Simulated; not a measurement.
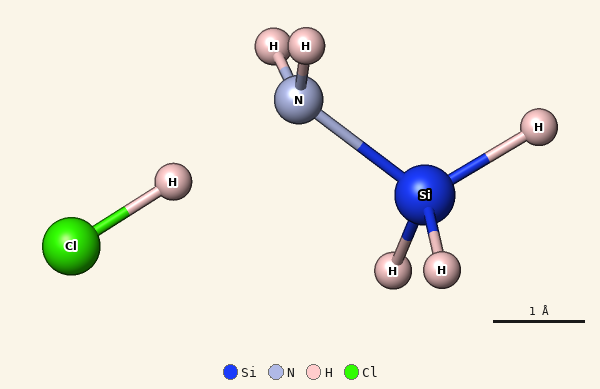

Figure 1. The structure as given in the input (ball-and-stick view, seen at a tilt).

Nudged elastic band of SiNH$_{6}$Cl

- system: SiNH$_{6}$Cl
- method: RKS PBE0/6-31G*

One setting was made poor on purpose. It belongs to a series of runs on one base structure; here: band between the two ends.

### Input
```yaml
crystal:
  periodic: [false, false, false]
  atoms:
    - { symbol: Si, position_ang: [-0.161661, 0.299781, 0.055724] }
    - { symbol: "N", position_ang: [0.131157, -0.181159, 1.735666] }
    - { symbol: H, position_ang: [-0.705791, -0.380335, 2.277121] }
    - { symbol: H, position_ang: [0.706678, 0.462371, 2.272277] }
    - { symbol: H, position_ang: [1.168722, 0.459207, -0.579781] }
    - { symbol: H, position_ang: [-0.92297, 1.575749, -0.072165] }
    - { symbol: H, position_ang: [-0.93779, -0.796914, -0.572038] }
    - { symbol: Cl, position_ang: [1.686163, -2.78496, 1.887942] }
    - { symbol: H, position_ang: [0.99269, -1.623641, 1.808553] }
basis:
  gaussian: { orbitals: "6-31G*" }
hamiltonian:
  xc: pbe0
neb:
  order_check: false
  images: 2
  f_tol: 0.05
  max_iterations: 60
  climbing: false
  final_atoms:
    - { symbol: Si, position_ang: [0.45608808, -0.11630257, -0.23011348] }
    - { symbol: "N", position_ang: [-0.20402062, -0.47951938, 2.2690413] }
    - { symbol: H, position_ang: [-1.12066672, -0.13579607, 2.54536453] }
    - { symbol: H, position_ang: [0.48135191, -0.03069771, 2.87121714] }
    - { symbol: H, position_ang: [0.84501013, 0.08616208, -1.66175271] }
    - { symbol: H, position_ang: [0.2826859, 1.24922694, 0.32028932] }
    - { symbol: H, position_ang: [-0.75873377, -0.96480798, -0.2759891] }
    - { symbol: Cl, position_ang: [2.15005305, -1.10602629, 0.48802856] }
    - { symbol: H, position_ang: [-0.17456996, -1.47214003, 2.48721345] }
  initial_path:
    images:
      - { positions_ang: [[-0.161661, 0.299781, 0.055724], [0.131157, -0.181159, 1.735666], [-0.705791, -0.380335, 2.277121], [0.706678, 0.462371, 2.272277], [1.168722, 0.459207, -0.579781], [-0.92297, 1.575749, -0.072165], [-0.93779, -0.796914, -0.572038], [1.686163, -2.78496, 1.887942], [0.99269, -1.623641, 1.808553]] }
      - { positions_ang: [[-0.06820097, 0.13012966, 0.03294473], [0.05838213, -0.09984973, 2.03762309], [-0.79701965, -0.36784263, 2.57376296], [0.84079629, 0.28223074, 2.56654341], [1.2864348, 0.20505505, -0.52069086], [-0.7914112, 1.36130452, -0.28598448], [-0.78718915, -1.0162375, -0.52930406], [1.41072668, -2.19944244, 1.07511848], [0.80467908, -1.26524867, 1.86328572]] }
      - { positions_ang: [[0.13771539, -0.00856486, -0.06233443], [-0.05334375, -0.19930319, 2.21541486], [-0.93531156, -0.28632965, 2.66317747], [0.76568759, 0.11787451, 2.76619013], [1.17853085, 0.08070674, -0.8813481], [-0.3895259, 1.25246384, -0.15516637], [-0.72750374, -1.07220216, -0.43062109], [1.56535669, -1.63979788, 0.60848067], [0.41559243, -1.21474835, 2.08950587]] }
      - { positions_ang: [[0.45608808, -0.11630257, -0.23011348], [-0.20402062, -0.47951938, 2.2690413], [-1.12066672, -0.13579607, 2.54536453], [0.48135191, -0.03069771, 2.87121714], [0.84501013, 0.08616208, -1.66175271], [0.2826859, 1.24922694, 0.32028932], [-0.75873377, -0.96480798, -0.2759891], [2.15005305, -1.10602629, 0.48802856], [-0.17456996, -1.47214003, 2.48721345]] }
```

Hardware: 1 thread of Arm Neoverse V1, 24 GiB of memory available, shared host.

Launch command:
```bash
dft run input.yaml --threads 1 --pin off --max-ram 2048MiB --backend cpu --events-out ev --progress --plain --runs-dir out
```

### Log
```
Engine: dft, aarch64-unknown-linux-gnu
Functional definition: PBE0
  parameter a = 0.25
  parameter kappa = 0.804
  parameter beta = 0.06672455060314922
  exchange = (1 - a)*pbe_x(kappa = kappa, mu = beta*pi^2/3) + a*exact_x
  correlation = pbe_c(beta = beta)
722 factors; integrals over basis functions are off by at most 6.7e-4 eV
mean field evaluation 1: about -21974.6051 eV, gradient 4.4e1 eV
mean field evaluation 2: about -21971.3632 eV, gradient 5.7e1 eV
mean field evaluation 4: about -21978.2646 eV, gradient 1.3e0 eV
mean field evaluation 8: about -21978.2817 eV, gradient 5.4e-3 eV
mean field -21978.28170083 eV, -807.6869550911 hartree, gradient 2.3e-5 eV, S^2 0.000000; 0 other end points of the search recorded, 0 dependent functions left out
the calculation of the forces begins
reference -21978.28172651 eV, -807.6869560347 hartree; 22, 22 occupied and 43, 43 virtual orbitals, 722 factors
722 factors; integrals over basis functions are off by at most 7.2e-4 eV
mean field evaluation 16: about -21978.6429 eV, gradient 3.1e0 eV
mean field -21978.68377392 eV, -807.7017310046 hartree, gradient 7.3e-6 eV, S^2 0.000000; 0 other end points of the search recorded, 0 dependent functions left out
the calculation of the forces begins
reference -21978.68379767 eV, -807.7017318776 hartree; 22, 22 occupied and 43, 43 virtual orbitals, 722 factors
NEB end point (image 0): max|allowed force component| = 1.168e-2 eV/Å (the criterion of neb.relax_end_points is 1.000e-2)
NEB end point (image 3): max|allowed force component| = 1.517e-2 eV/Å (the criterion of neb.relax_end_points is 1.000e-2)
722 factors; integrals over basis functions are off by at most 6.8e-4 eV
mean field evaluation 32: about -21977.0781 eV, gradient 1.7e-1 eV
mean field -21977.09414059 eV, -807.6433130571 hartree, gradient 5.6e-5 eV, S^2 0.000000; 0 other end points of the search recorded, 0 dependent functions left out
the calculation of the forces begins
reference -21977.09416530 eV, -807.6433139653 hartree; 22, 22 occupied and 43, 43 virtual orbitals, 722 factors
722 factors; integrals over basis functions are off by at most 5.5e-4 eV
mean field -21976.41014095 eV, -807.6181765341 hartree, gradient 1.7e-5 eV, S^2 0.000000; 0 other end points of the search recorded, 0 dependent functions left out
the calculation of the forces begins
reference -21976.41016452 eV, -807.6181774004 hartree; 22, 22 occupied and 43, 43 virtual orbitals, 722 factors
NEB iter   1: max|band force component| = 4.269e0 eV/Å  barrier→ = 1.8716 eV  barrier← = 2.2736 eV  Δτ_max = 0.1993 Å  (92 SCF iters)
these checks for a lower state are left out or cut short: starts, cluster_reference, orbital_swaps, neighbouring_geometries, increment
722 factors; integrals over basis functions are off by at most 6.7e-4 eV
mean field evaluation 64: about -21977.8018 eV, gradient 6.0e-6 eV
mean field -21977.80180850 eV, -807.6693193734 hartree, gradient 6.0e-6 eV, S^2 0.000000; 0 other end points of the search recorded, 0 dependent functions left out
the calculation of the forces begins
reference -21977.80183291 eV, -807.6693202701 hartree; 22, 22 occupied and 43, 43 virtual orbitals, 722 factors
these checks for a lower state are left out or cut short: starts, cluster_reference, orbital_swaps, neighbouring_geometries, increment
722 factors; integrals over basis functions are off by at most 6.5e-4 eV
mean field -21977.66054309 eV, -807.6641279652 hartree, gradient 2.0e-5 eV, S^2 0.000000; 0 other end points of the search recorded, 0 dependent functions left out
the calculation of the forces begins
reference -21977.66056630 eV, -807.6641288183 hartree; 22, 22 occupied and 43, 43 virtual orbitals, 722 factors
NEB iter   2: max|band force component| = 1.954e0 eV/Å  barrier→ = 0.6212 eV  barrier← = 1.0232 eV  Δτ_max = 0.1861 Å  (53 SCF iters)
[... from here on the SCF iterations and repeated set-up lines of each step are left out, up to the last step ...]
NEB iter   3: max|band force component| = 1.929e0 eV/Å  barrier→ = 0.4253 eV  barrier← = 0.8273 eV  Δτ_max = 0.1601 Å  (53 SCF iters)
NEB iter   4: max|band force component| = 3.607e-1 eV/Å  barrier→ = 0.4108 eV  barrier← = 0.8128 eV  Δτ_max = 0.1031 Å  (52 SCF iters)
NEB iter   5: max|band force component| = 3.015e-1 eV/Å  barrier→ = 0.3954 eV  barrier← = 0.7975 eV  Δτ_max = 0.1987 Å  (54 SCF iters)
NEB iter   6: max|band force component| = 1.190e-1 eV/Å  barrier→ = 0.3254 eV  barrier← = 0.7275 eV  Δτ_max = 0.1982 Å  (52 SCF iters)
NEB iter   7: max|band force component| = 4.978e-1 eV/Å  barrier→ = 0.2406 eV  barrier← = 0.6427 eV  Δτ_max = 0.0996 Å  (51 SCF iters)
NEB iter   8: max|band force component| = 2.199e-1 eV/Å  barrier→ = 0.2106 eV  barrier← = 0.6126 eV  Δτ_max = 0.1956 Å  (51 SCF iters)
NEB iter   9: max|band force component| = 3.160e-1 eV/Å  barrier→ = 0.1663 eV  barrier← = 0.5683 eV  Δτ_max = 0.0983 Å  (52 SCF iters)
NEB iter  10: max|band force component| = 2.824e-1 eV/Å  barrier→ = 0.1437 eV  barrier← = 0.5458 eV  Δτ_max = 0.0417 Å  (53 SCF iters)
NEB iter  11: max|band force component| = 2.791e-1 eV/Å  barrier→ = 0.1267 eV  barrier← = 0.5287 eV  Δτ_max = 0.0972 Å  (53 SCF iters)
NEB iter  12: max|band force component| = 2.294e-1 eV/Å  barrier→ = 0.1294 eV  barrier← = 0.5314 eV  Δτ_max = 0.0980 Å  (50 SCF iters)
NEB iter  13: max|band force component| = 1.261e-1 eV/Å  barrier→ = 0.1233 eV  barrier← = 0.5254 eV  Δτ_max = 0.0635 Å  (50 SCF iters)
NEB iter  14: max|band force component| = 2.396e-1 eV/Å  barrier→ = 0.1356 eV  barrier← = 0.5377 eV  Δτ_max = 0.0106 Å  (54 SCF iters)
these checks for a lower state are left out or cut short: starts, cluster_reference, orbital_swaps, neighbouring_geometries, increment
722 factors; integrals over basis functions are off by at most 7.7e-4 eV
mean field -21978.14943185 eV, -807.6820942956 hartree, gradient 5.0e-6 eV, S^2 0.000000; 0 other end points of the search recorded, 0 dependent functions left out
the calculation of the forces begins
reference -21978.14945699 eV, -807.6820952196 hartree; 22, 22 occupied and 43, 43 virtual orbitals, 722 factors
these checks for a lower state are left out or cut short: starts, cluster_reference, orbital_swaps, neighbouring_geometries, increment
722 factors; integrals over basis functions are off by at most 7.7e-4 eV
mean field -21978.16286925 eV, -807.6825881109 hartree, gradient 1.7e-5 eV, S^2 0.000000; 0 other end points of the search recorded, 0 dependent functions left out
the calculation of the forces begins
reference -21978.16289236 eV, -807.6825889602 hartree; 22, 22 occupied and 43, 43 virtual orbitals, 722 factors
722 factors; integrals over basis functions are off by at most 7.7e-4 eV
mean field evaluation 256: about -21978.1627 eV, gradient 2.3e-1 eV
mean field -21978.16286925 eV, -807.6825881109 hartree, gradient 1.7e-5 eV, S^2 0.000000; 1 other end points of the search recorded, 0 dependent functions left out
the calculation of the forces begins
reference -21978.16289236 eV, -807.6825889602 hartree; 22, 22 occupied and 43, 43 virtual orbitals, 722 factors
722 factors; integrals over basis functions are off by at most 7.7e-4 eV
mean field -21978.14943185 eV, -807.6820942956 hartree, gradient 5.0e-6 eV, S^2 0.000000; 1 other end points of the search recorded, 0 dependent functions left out
the calculation of the forces begins
reference -21978.14945699 eV, -807.6820952196 hartree; 22, 22 occupied and 43, 43 virtual orbitals, 722 factors
NEB iter  15: max|band force component| = 3.787e-2 eV/Å  barrier→ = 0.1323 eV  barrier← = 0.5343 eV  Δτ_max = 0.0000 Å  (97 SCF iters)
```

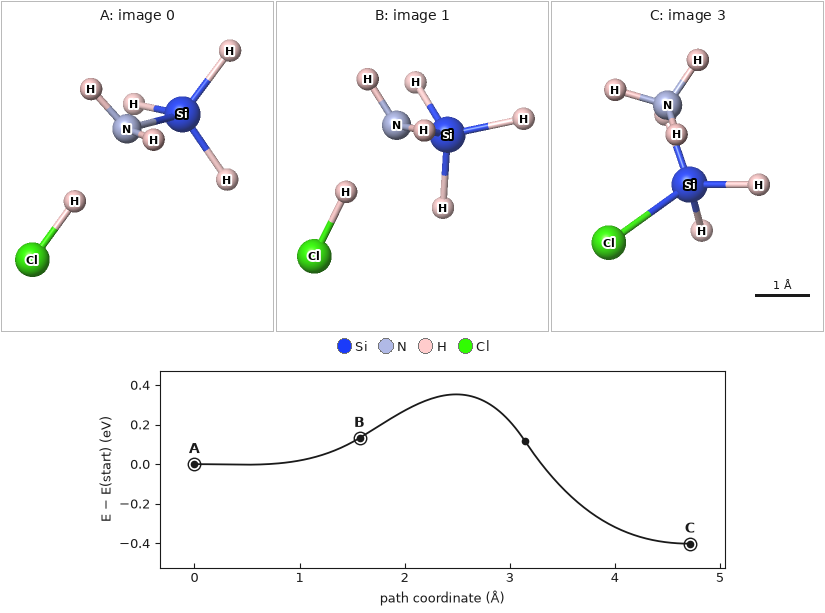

Figure 2. Images of the last band (counted from 0; ball-and-stick, seen at a tilt) above the energy along the path; the line is a cubic interpolation that uses the forces. The highest image is number 1, 0.132 eV above the start and 0.534 eV above the end; the end lies 0.402 eV below the start. The path is 4.71 Å long. The band converged in 15 iterations.

```
Total energy: -21978.14945699 eV, -807.6820952196 hartree
Atom 0 at    -0.153755     0.159935     0.112801 Å, force    -0.118682     0.111862     0.020662 eV/Å
Atom 1 at    -0.002219    -0.254511     1.846504 Å, force    -0.013367     0.008858    -0.083426 eV/Å
Atom 2 at    -0.854995    -0.630440     2.253284 Å, force     0.065776    -0.004474    -0.012847 eV/Å
Atom 3 at     0.343361     0.483812     2.453284 Å, force     0.013418    -0.001079    -0.037060 eV/Å
Atom 4 at     1.010324    -0.284159    -0.689476 Å, force     0.010693    -0.008715     0.166258 eV/Å
Atom 5 at    -0.277249     1.633095    -0.009779 Å, force    -0.112454     0.088313    -0.066520 eV/Å
Atom 6 at    -1.371838    -0.551346    -0.343512 Å, force    -0.070520     0.053475    -0.045371 eV/Å
Atom 7 at     2.148090    -2.181604     1.393657 Å, force     0.108696    -0.188611     0.206012 eV/Å
Atom 8 at     1.115479    -1.344683     1.796536 Å, force     0.116440    -0.059628    -0.147709 eV/Å
Dipole moment:    -0.775095     0.711430     0.193105 e Å
this run last wrote the band of iteration 15 to [file]
```

### The last band as extended XYZ (Å, eV, eV/Å)
```
9
Properties=species:S:1:pos:R:3:forces:R:3 image=0 energy=-21978.28170
Si   -0.1617    0.2998    0.0557    0.0012  -0.0020   0.0117
N     0.1312   -0.1812    1.7357    0.0052  -0.0085  -0.0001
H    -0.7058   -0.3803    2.2771   -0.0029   0.0053   0.0008
H     0.7067    0.4624    2.2723   -0.0033   0.0059   0.0009
H     1.1687    0.4592   -0.5798    0.0019   0.0032  -0.0038
H    -0.9230    1.5757   -0.0722   -0.0002   0.0003  -0.0028
H    -0.9378   -0.7969   -0.5720   -0.0038  -0.0001  -0.0039
Cl    1.6862   -2.7850    1.8879    0.0063  -0.0102   0.0038
H     0.9927   -1.6236    1.8086   -0.0044   0.0063  -0.0066
9
Properties=species:S:1:pos:R:3:forces:R:3 image=1 energy=-21978.14943
Si   -0.1538    0.1599    0.1128   -0.1187   0.1119   0.0207
N    -0.0022   -0.2545    1.8465   -0.0134   0.0089  -0.0834
H    -0.8550   -0.6304    2.2533    0.0658  -0.0045  -0.0128
H     0.3434    0.4838    2.4533    0.0134  -0.0011  -0.0371
H     1.0103   -0.2842   -0.6895    0.0107  -0.0087   0.1663
H    -0.2772    1.6331   -0.0098   -0.1125   0.0883  -0.0665
H    -1.3718   -0.5513   -0.3435   -0.0705   0.0535  -0.0454
Cl    2.1481   -2.1816    1.3937    0.1087  -0.1886   0.2060
H     1.1155   -1.3447    1.7965    0.1164  -0.0596  -0.1477
9
Properties=species:S:1:pos:R:3:forces:R:3 image=2 energy=-21978.16287
Si    0.2644   -0.1374    0.0511    0.2672  -0.1949  -0.0599
N    -0.0255   -0.3675    2.0808   -0.0454  -0.0472   0.1350
H    -0.9832   -0.6126    2.3213   -0.0642   0.0450   0.0567
H     0.2526    0.4577    2.6061   -0.0374   0.0265   0.0805
H     0.9921   -0.0906   -1.2358   -0.0319   0.0835  -0.3479
H     0.0486    1.3457    0.2818    0.2053  -0.2109   0.1318
H    -1.0817   -0.7193   -0.2450    0.1756  -0.1386   0.0778
Cl    1.8768   -1.7033    0.6599   -0.1800   0.3083  -0.4210
H     0.6130   -1.1426    2.2931   -0.2892   0.1282   0.3470
9
Properties=species:S:1:pos:R:3:forces:R:3 image=3 energy=-21978.68377
Si    0.4561   -0.1163   -0.2301    0.0024   0.0013  -0.0152
N    -0.2040   -0.4795    2.2690   -0.0035   0.0002   0.0100
H    -1.1207   -0.1358    2.5454    0.0025   0.0003  -0.0059
H     0.4814   -0.0307    2.8712    0.0012   0.0003  -0.0017
H     0.8450    0.0862   -1.6618   -0.0019   0.0001   0.0043
H     0.2827    1.2492    0.3203   -0.0015   0.0012   0.0045
H    -0.7587   -0.9648   -0.2760   -0.0014  -0.0013   0.0037
Cl    2.1501   -1.1060    0.4880    0.0029  -0.0017   0.0022
H    -0.1746   -1.4721    2.4872   -0.0007  -0.0004  -0.0020
```

### Summary

```csv
quantity,value
outcome,converged
"highest image above the start",0.132 eV
"highest image above the end",0.534 eV
wall time,85 s
peak memory,0.13 GiB
```

### Notes

A deliberately poor setting: few images. Whether the highest image is a saddle point, and of what order, was not checked.
